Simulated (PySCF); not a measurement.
**C3H5ClF4Si: density, localisation and related maps**

The calculation's input:

```
{"job": {"kind": "uv", "xc": "B3LYP", "basis": "def2-SVPD", "nstates": 8, "ntriplets": 3}, "charge": 0, "multiplicity": 1}
F      2.433399     0.241507    -1.034419
C      2.268767    -0.213171     0.241716
Cl     2.565316     1.141693     1.364597
Si     0.465532    -0.847487     0.515593
C     -0.638535     0.653716     0.111259
C     -2.075710     0.265957     0.280304
F     -2.430220    -0.752382    -0.523659
F     -2.931006     1.265097     0.016044
F     -2.350779    -0.141181     1.532388
H      3.056025    -0.948769     0.415220
H      0.354044    -1.227585     1.919919
H      0.223264    -1.928669    -0.439105
H     -0.500455     0.994089    -0.915652
H     -0.440322     1.496710     0.773652
```

Launched as:

```sh
OMP_NUM_THREADS=1 python probes_run.py task.json out
```

Geometry: GFN2-xTB.

Method: B3LYP/def2-SVPD, SCF density, gas phase in PySCF.

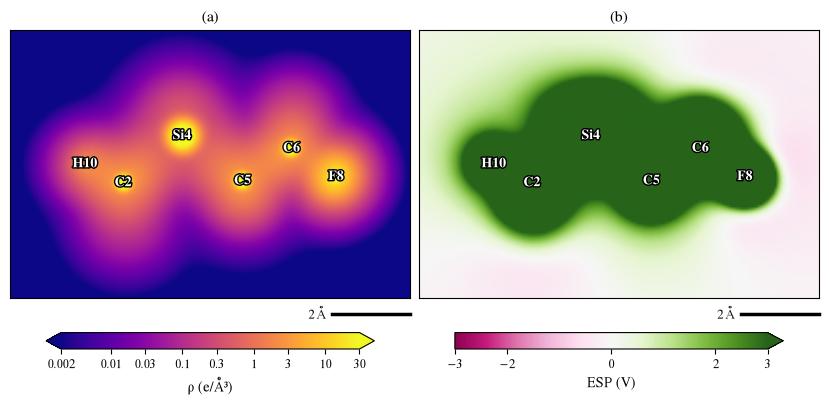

Figure 1. (a) electron density; (b) molecular electrostatic potential on the plane of atoms Si4, C2 and H10.

Q: Interpret the plot.

A:
- The plane passes through C, Si, F and H nuclei.
- C–F (1.34 Å): ρ is about 2.4 e/Å³ halfway.
- C–C (1.50 Å): ρ at the midpoint is about 1.8 e/Å³.
- C–Si (1.91 Å): ρ at the midpoint is about 0.92 e/Å³.
- C–H (1.09 Å): the density is about 2.1 e/Å³ at the midpoint.
- In this plane, outside the dense part of the molecule, the potential is most negative (−0.6 V) near F8.

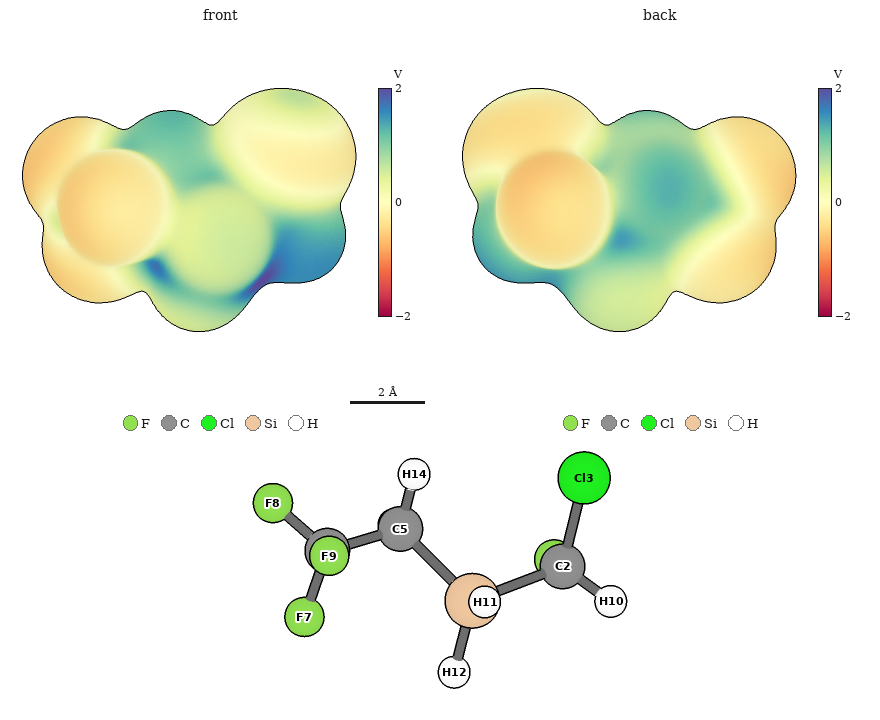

Figure 2. The molecular electrostatic potential painted on the density surface at 0.002 e/bohr³, seen from the front and from behind; the colour scale runs from red (negative) to blue (positive). The bare structure is drawn below in the same view.

Q: Describe the electrostatic potential map.

A: The most negative region (about −0.6 V) lies over F1 and F8, the most positive (about +1.9 V) over Si4. Cl3 shows a σ-hole: about +0.6 V at the tip opposite its bond, against about +0.1 V on its flanks.

Q: What dipole moment does the calculation give?

A: Its dipole moment is 1.84 D.

Cost: the TDDFT B3LYP/def2-SVPD run behind this (14 atoms in its input) took 72 s of wall time on one thread of Arm Neoverse V2, with a peak memory of 0.96 GiB. The host was shared, so the time is rough.
